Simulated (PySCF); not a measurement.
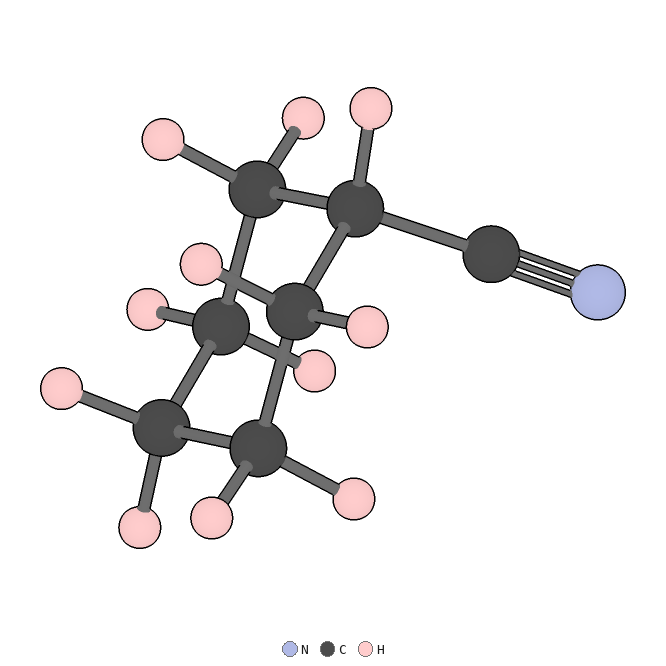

(Drawn from a calculation with PySCF.)

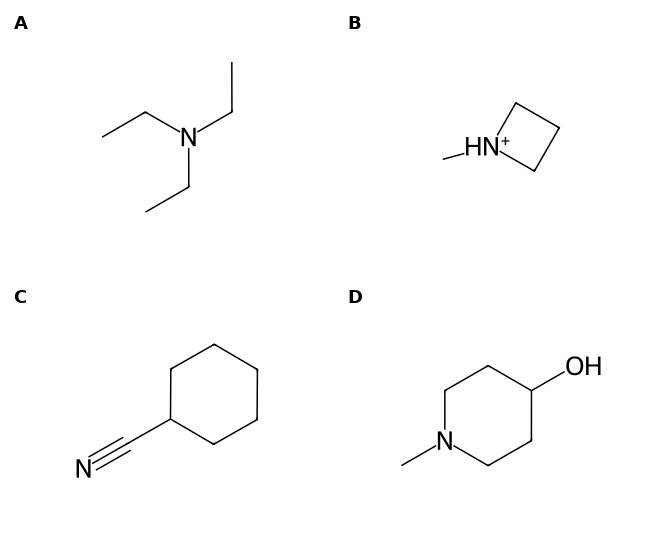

Which structural formula matches the 3D model?

Answer. C, `N#CC1CCCCC1`.

Time and hardware: 4 timed runs behind this (inputs of 15 to 22 atoms) took 45 s to 5.8 min of wall time each, on one thread (processor not recorded).
